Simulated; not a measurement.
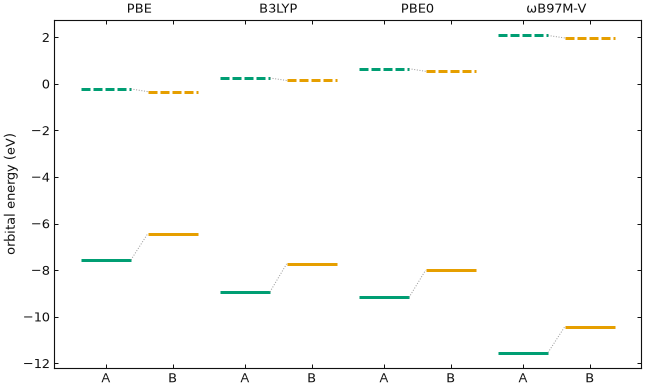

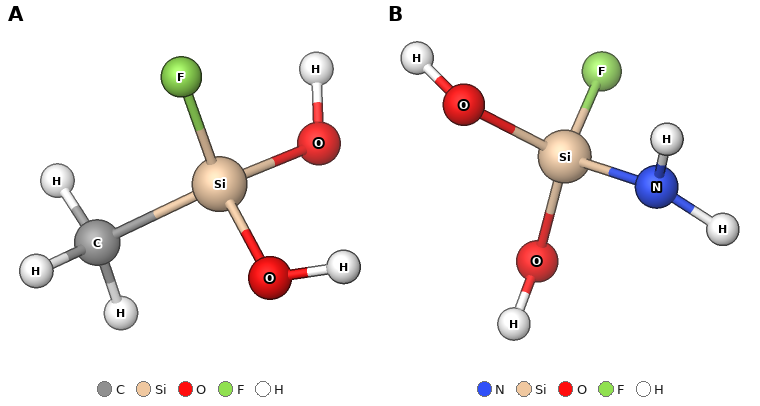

One change: A, CH₅FO₂Si (SMILES C[Si](O)(O)F), becomes B, SiNH₄O₂F (SMILES N[Si](O)(O)F). CH₃ on Si is replaced by NH₂. HOMO (solid) and LUMO (dashed) computed in def2-TZVPP at PBE0-D4/def2-TZVP geometries, both minima by their frequencies, gas phase. Empty levels above zero depend strongly on the basis.

What does the change do to HOMO and LUMO?

Answer. PBE: the HOMO rises by 1.12 eV, the LUMO falls by 0.11 eV, and the separation goes from 7.34 to 6.11 eV. B3LYP: the HOMO rises by 1.20 eV, the LUMO falls by 0.11 eV, and the separation goes from 9.18 to 7.88 eV. PBE0: the HOMO rises by 1.18 eV, the LUMO falls by 0.11 eV, and the separation goes from 9.82 to 8.54 eV. ωB97M-V: the HOMO rises by 1.10 eV, the LUMO falls by 0.11 eV, and the separation goes from 13.61 to 12.40 eV.

Do the functionals agree on the effect?

Answer. They agree on the direction for both levels; the HOMO shift lies between 1.10 and 1.20 eV and the LUMO shift between −0.11 and −0.11 eV, while the separations themselves differ by up to 6.3 eV between functionals.
